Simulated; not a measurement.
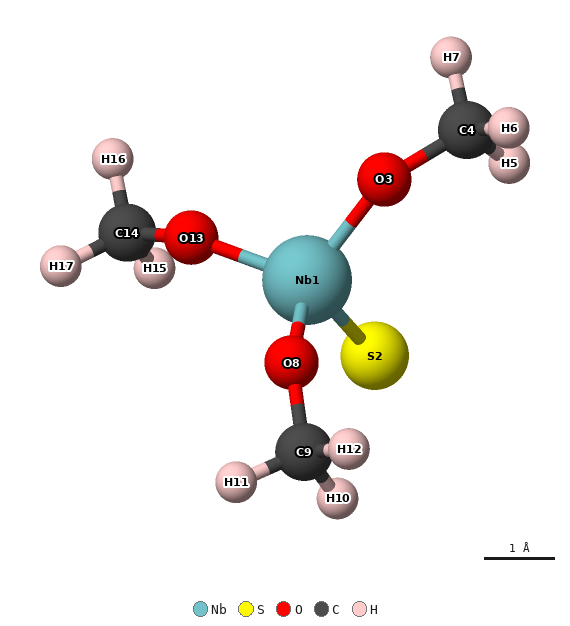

Figure 1. The structure (ball-and-stick view, seen at a tilt; atoms are numbered from 1 in the order of the input). Sticks mark near contacts.

## What a change does: single-point calculation on C3H9NbO3S

System: C3H9NbO3S (NbS(OMe)3).
Method of run 1: RKS PBE-D4/def2-TZVP.

The geometry comes from this level: PBE-D4/def2-SVP. Text and figures count atoms from 1; the logs count them from 0 in places.

Input, run 1:
```yaml
crystal:
  periodic: [false, false, false]
  atoms:
    - {symbol: Nb, position_ang: [-0.001003, -0.000854, 0.101585]}
    - {symbol: S, position_ang: [-0.023673, -0.008364, 2.281149]}
    - {symbol: O, position_ang: [1.667227, -0.681768, -0.465269]}
    - {symbol: C, position_ang: [2.923362, -1.204560, -0.118446]}
    - {symbol: H, position_ang: [3.048066, -1.241273, 0.986773]}
    - {symbol: H, position_ang: [3.732230, -0.573334, -0.547293]}
    - {symbol: H, position_ang: [3.035031, -2.234227, -0.523414]}
    - {symbol: O, position_ang: [-0.234567, 1.782305, -0.476215]}
    - {symbol: C, position_ang: [-0.415238, 3.132723, -0.136772]}
    - {symbol: H, position_ang: [-0.463426, 3.262705, 0.967394]}
    - {symbol: H, position_ang: [-1.359302, 3.516266, -0.582032]}
    - {symbol: H, position_ang: [0.427104, 3.742807, -0.530388]}
    - {symbol: O, position_ang: [-1.417579, -1.096678, -0.498829]}
    - {symbol: C, position_ang: [-2.503661, -1.926409, -0.177179]}
    - {symbol: H, position_ang: [-2.613387, -2.029189, 0.925455]}
    - {symbol: H, position_ang: [-2.356030, -2.937430, -0.616112]}
    - {symbol: H, position_ang: [-3.445155, -1.502730, -0.590417]}
basis:
  gaussian: {orbitals: def2-TZVP, initial_orbitals: start.molden}
hamiltonian: {xc: pbe, dispersion: d4}
scf: {omitted_lower_state_checks: [starts]}
output: {orbitals: {seedname: orbitals}}
```

Launched with:
```bash
dft run in.yaml --threads 2 --pin off --events-out ev --progress --plain --max-ram 32768MiB --backend cuda --devices 0, --max-vram 18GiB
```

Hardware: 2 CPU threads, shared host.

Output (run 1):
```
Functional definition: PBE
  parameter kappa = 0.804
  parameter beta = 0.06672455060314922
  exchange = pbe_x(kappa = kappa, mu = beta*pi^2/3)
  correlation = pbe_c(beta = beta)
these checks for a lower state are left out or cut short: starts
1968 factors; their error is unknown
mean field evaluation 1: about -21779.6301 eV, gradient 1.4e1 eV
mean field evaluation 2: about -21779.8673 eV, gradient 2.3e-1 eV
mean field evaluation 4: about -21779.8253 eV, gradient 8.1e-4 eV
mean field -21779.82529676 eV, -800.3938167600 hartree, gradient 9.9e-6 eV, S^2 0.000000; 0 other end points of the search recorded, 0 dependent functions left out
reference -21779.82537585 eV, -800.3938196665 hartree; 40, 40 occupied and 277, 277 virtual orbitals, 1968 factors
Total energy: -21780.23744061 eV, -800.4089627674 hartree
Checks for a lower state left out: starts
```

The input of run 2 differs as follows (lines with − go, lines with + come):
```diff
+total_charge: 1
+magnetization: {spin_polarized: true, initial_magnetization: 1}
```

How does run 2 compare with run 1?

The total energies belong to different systems, so their difference says nothing on which is more stable or more accurate. The HOMO goes from −6.13 to −11.30 eV. The LUMO goes from −2.09 to −11.26 eV.

Output (run 2):
```
Functional definition: PBE
  parameter kappa = 0.804
  parameter beta = 0.06672455060314922
  exchange = pbe_x(kappa = kappa, mu = beta*pi^2/3)
  correlation = pbe_c(beta = beta)
these checks for a lower state are left out or cut short: starts
1968 factors; their error is unknown
mean field evaluation 1: about -21770.6963 eV, gradient 9.9e0 eV
mean field evaluation 2: about -21771.0153 eV, gradient 6.5e-1 eV
mean field evaluation 4: about -21771.0695 eV, gradient 6.8e-1 eV
mean field evaluation 8: about -21771.0407 eV, gradient 1.1e0 eV
mean field evaluation 16: about -21771.0477 eV, gradient 6.3e-5 eV
mean field -21771.04770373 eV, -800.0712461659 hartree, gradient 1.2e-6 eV, S^2 0.756196; 0 other end points of the search recorded, 0 dependent functions left out
reference -21771.04776895 eV, -800.0712485628 hartree; 40, 39 occupied and 277, 278 virtual orbitals, 1968 factors
Total energy: -21771.43037759 eV, -800.0853091709 hartree
Checks for a lower state left out: starts
```

The two runs side by side:

| quantity | run 1 | run 2 |
| --- | --- | --- |
| outcome | converged | converged |
| total energy (hartree) | −800.408963 | −800.085309 |
| HOMO (eV) | −6.13 | −11.30 |
| LUMO (eV) | −2.09 | −11.26 |
| basis functions | 317 | 317 |
| ⟨S²⟩ | – | 0.756 |
| wall time (shared host) | 4.2 s | 17 s |

Hardware used for the timed runs behind this: one NVIDIA H100 GPU, with 2 threads of AMD EPYC 7R13. The machines and some GPUs were shared, and the program was a development build.
